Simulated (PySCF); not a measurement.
Run report: C3H8O2SSi, excited-state calculation

System: C3H8O2SSi, SMILES COC(=S)CO[SiH3].
Method: TDDFT PBE0/def2-SVPD, vertical, gas phase, core orbitals frozen in the response (PySCF 2.14.0).

The geometry comes from this level: GFN2-xTB. It belongs to a series of runs on one base structure; here: PBE0/def2-SVPD; 25 states.

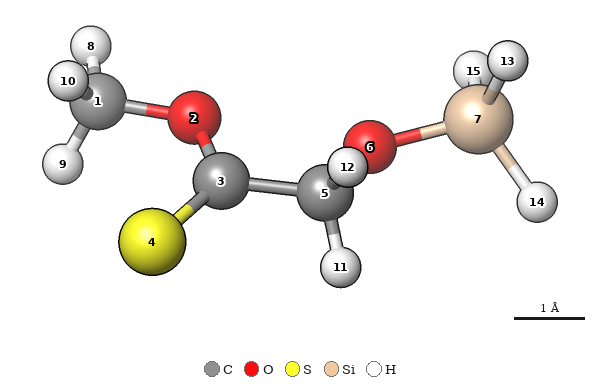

**Figure 1.** The structure (ball-and-stick view, seen at a tilt; atoms are numbered from 1 in the order of the input). Bond lengths as drawn: C–C 1.51 Å, C–H 1.09 to 1.10 Å, C–O 1.31 to 1.41 Å, C–S 1.63 Å, H–Si 1.45 to 1.47 Å and O–Si 1.62 Å.

Input:
```
{"job": {"kind": "uv", "xc": "PBE0", "basis": "def2-SVPD", "nstates": 25, "ntriplets": 2, "tda": false}, "charge": 0, "multiplicity": 1}
C     -2.745876    -0.157203     0.264141
O     -1.350388     0.005473     0.099403
C     -0.764674    -0.650065    -0.877890
S     -1.523858    -1.653813    -1.912984
C      0.724353    -0.421526    -0.969381
O      1.130681     0.623267    -0.161509
Si     2.621205     1.020807     0.345485
H     -3.021539     0.440291     1.129773
H     -3.278880     0.186575    -0.626191
H     -2.990210    -1.210360     0.426679
H      0.978497    -0.226059    -2.020358
H      1.222263    -1.361232    -0.688053
H      3.225017    -0.093284     1.082688
H      3.492088     1.341116    -0.789066
H      2.276909     2.164002     1.169695
```

The first line tells a small driver script what to run in PySCF; the rest is the geometry in Å.

Hardware: 1 CPU thread, shared host.

Launch command:
```bash
OMP_NUM_THREADS=1 python <driver script> task.json out
```

Log:
```
coarse grid: 13640 points
cycle   1  E = -956.0683747034  dE =  9.302e-01  |g| = 7.524e-01  |ddm| = 5.632e+00
cycle   2  E = -955.8757866913  dE =  1.926e-01  |g| = 1.242e+00  |ddm| = 2.507e+00
cycle   3  E = -956.1821267886  dE = -3.063e-01  |g| = 7.790e-02  |ddm| = 1.628e+00
cycle   4  E = -956.1833002186  dE = -1.173e-03  |g| = 3.896e-02  |ddm| = 2.207e-01
cycle   5  E = -956.1835726991  dE = -2.725e-04  |g| = 2.031e-02  |ddm| = 8.590e-02
cycle   6  E = -956.1836752853  dE = -1.026e-04  |g| = 4.019e-03  |ddm| = 3.244e-02
cycle   7  E = -956.1836798470  dE = -4.562e-06  |g| = 6.093e-04  |ddm| = 7.481e-03
final grid: 122688 points
cycle   8  E = -956.3035774820  dE = -2.029e-05  |g| = 1.191e-02  |ddm| = 1.114e-01
cycle   9  E = -956.3035382068  dE =  3.928e-05  |g| = 1.839e-02  |ddm| = 3.312e-02
cycle  10  E = -956.3036050143  dE = -6.681e-05  |g| = 1.500e-03  |ddm| = 2.118e-02
cycle  11  E = -956.3036055667  dE = -5.523e-07  |g| = 1.847e-04  |ddm| = 2.554e-03
cycle  12  E = -956.3036055704  dE = -3.741e-09  |g| = 1.313e-04  |ddm| = 4.877e-04
cycle  13  E = -956.3036055744  dE = -4.024e-09  |g| = 4.206e-05  |ddm| = 2.354e-04
cycle  14  E = -956.3036055749  dE = -5.091e-10  |g| = 9.815e-06  |ddm| = 8.023e-05
```

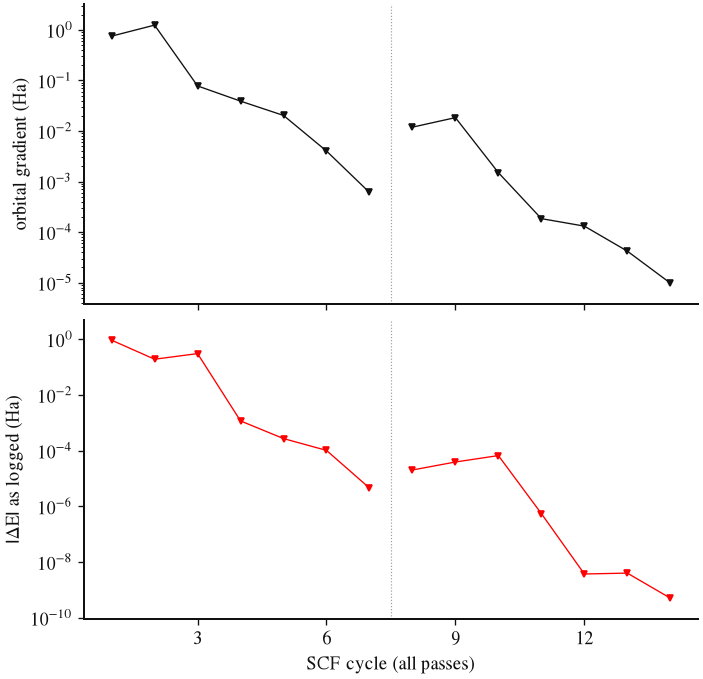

**Figure 2.** Convergence of the self-consistent field: orbital gradient and size of the energy change against the SCF cycle. The dotted line marks the change from a coarse to the final integration grid. The first 7 cycles use a coarse grid, the final grid takes over at cycle 8, and the field converges after 14 cycles in all.

```
converged SCF energy = -956.3036055749

Static polarisability (au): isotropic 93.283, principal 72.127 96.050 111.673

Singlet excitations
state   eV       nm        f      main configurations
  1   3.5250    351.7   0.00011   H->L 1.00
  2   5.4463    227.6   0.10751   H-1->L 0.85
  3   5.8652    211.4   0.03773   H->L+1 0.82, H-2->L 0.08
  4   6.1606    201.3   0.06328   H-2->L 0.82
  5   6.4084    193.5   0.06352   H->L+2 0.60, H->L+3 0.26
  6   6.4786    191.4   0.01598   H-3->L 0.57, H-4->L 0.34
  7   6.5568    189.1   0.00063   H-1->L+1 0.89
  8   6.7877    182.7   0.00357   H->L+4 0.33, H->L+3 0.33, H->L+2 0.11
  9   6.7975    182.4   0.00498   H-4->L 0.54, H-3->L 0.32
 10   7.0188    176.6   0.01973   H->L+3 0.34, H->L+4 0.32, H->L+7 0.12
 11   7.1138    174.3   0.02230   H->L+5 0.61, H->L+7 0.11, H->L+2 0.10
 12   7.1289    173.9   0.02432   H-2->L+1 0.58, H-1->L+2 0.22
 13   7.3007    169.8   0.01789   H-1->L+2 0.38, H-2->L+1 0.17, H-1->L+3 0.15
 14   7.3175    169.4   0.00767   H->L+8 0.47, H->L+6 0.22, H-1->L+2 0.11
 15   7.3977    167.6   0.01068   H->L+7 0.45, H->L+4 0.21, H->L+5 0.17
 16   7.6066    163.0   0.02008   H->L+6 0.47, H->L+8 0.23, H->L+7 0.11
 17   7.6243    162.6   0.02388   H-1->L+3 0.55, H-1->L+4 0.12, H-1->L+2 0.10
 18   7.7153    160.7   0.01572   H-3->L+1 0.93
 19   7.7826    159.3   0.10350   H-5->L 0.92
 20   7.8223    158.5   0.01188   H-1->L+4 0.64, H-1->L+3 0.10
 21   7.8629    157.7   0.03871   H->L+9 0.78, H->L+7 0.13
 22   7.9028    156.9   0.03341   H->L+10 0.80, H-1->L+5 0.12
 23   7.9178    156.6   0.02051   H-1->L+5 0.70, H->L+10 0.12
 24   8.0416    154.2   0.00016   H-6->L 0.89
 25   8.1139    152.8   0.00383   H-1->L+7 0.38, H-1->L+6 0.31, H-1->L+4 0.09

Triplet excitations (Tamm-Dancoff, eV): 3.1478 3.5445
```

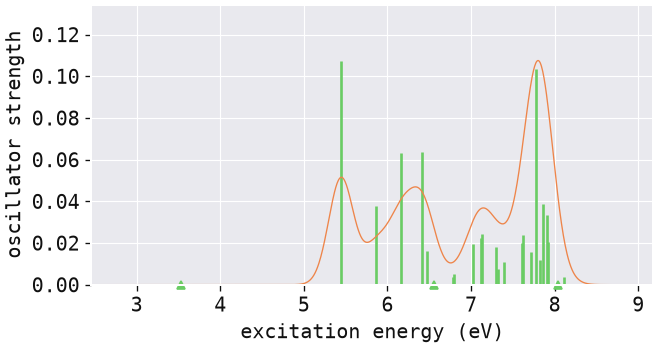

**Figure 3.** Computed excitations as sticks (degenerate states added up, dark ones marked on the axis), with a Gaussian envelope of 0.35 eV full width at half maximum, scaled to the tallest. Of the 25 states the lowest lies at 3.52 eV (f = 0.000); the strongest line is at 5.45 eV, or 228 nm (f = 0.108).

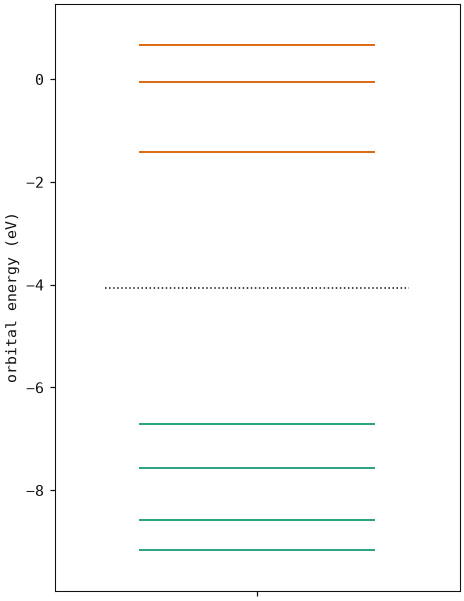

**Figure 4.** Orbital energies near the frontier; the dotted line parts filled from empty levels, and levels within 0.02 eV of each other stand side by side. Highest filled −6.72 eV, lowest empty −1.42 eV, 5.30 eV apart.

Results in brief:

| quantity | value |
| --- | --- |
| outcome | converged |
| total energy | −956.303606 hartree |
| HOMO | −6.72 eV |
| LUMO | −1.42 eV |
| dipole moment | 1.75 D |
| mean polarisability | 93.28 a.u. |
| lowest singlet excitation | 3.52 eV |
| wall time | 60 s |
| peak memory | 0.92 GiB |

Remarks:

Settings chosen away from the usual ones: PBE0/def2-SVPD; 25 states.

Hardware: one thread of Arm Neoverse V1. The machine was shared with other jobs.
